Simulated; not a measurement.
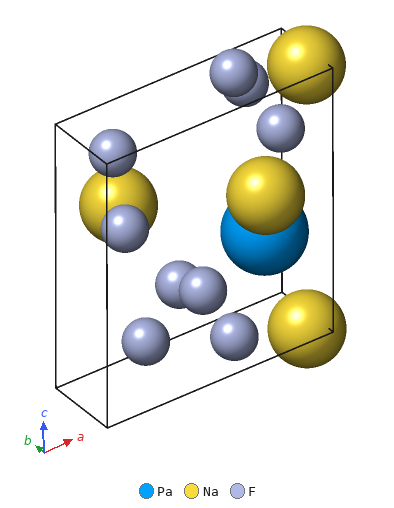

An orthographic spheres-only view of the structure, slightly off an axis. The wireframe shows the simulation cell.

```
CELL_PARAMETERS angstrom
5.18532 -0.75968 0.58014
0.00628 6.00616 0.26185
1.62009 -0.16926 5.47800
ATOMIC_POSITIONS crystal
Pa 0.86241 0.72964 0.32079
Na 0.92956 0.20272 0.00721
Na 0.25354 0.89020 0.61776
Na 0.75201 0.21966 0.57449
F 0.17813 0.43338 0.62520
F 0.78693 0.77821 0.90381
F 0.15744 0.57514 0.89784
F 0.19857 0.12048 0.23723
F 0.47079 0.20578 0.31835
F 0.42723 0.47370 0.31636
F 0.67704 0.50559 0.02326
F 0.89618 0.56064 0.72473
```

Run with an electronic-structure code, DFT, PAW plane waves, r2SCAN and these settings: E_cut = 500 eV, 4×3×4 k-mesh, Gaussian smearing of 0.022 eV, no spin polarisation. The pressure of the cell is 28 GPa.

> List the Bader charges.

Na +0.84 e; Pa +1.99 e; F -0.78 to -0.31 e.

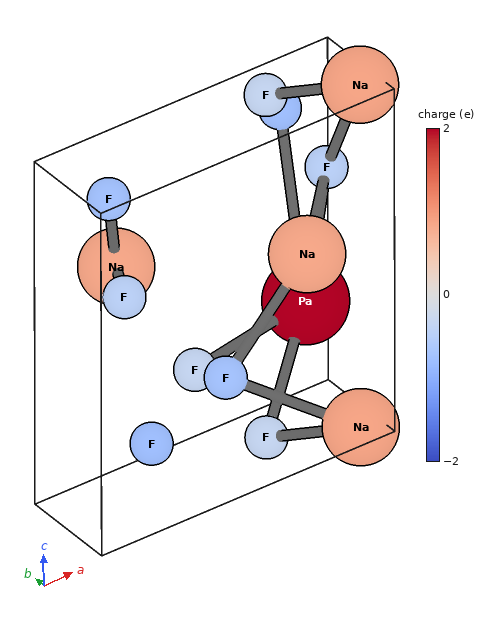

The atoms coloured by those charges.

Note that this is a made-up disordered cell, and that it hasn't been relaxed. The program was used for an electronic-structure calculation on it.

At this level of theory the cell isn't at rest (forces up to 16.1 eV/Å), so its distances can differ from those at equilibrium, the more so the softer the solid.

Cost: the run behind this (12 atoms in its input) took 2.9 min of wall time on 2 threads (processor not recorded). The program was a development build.
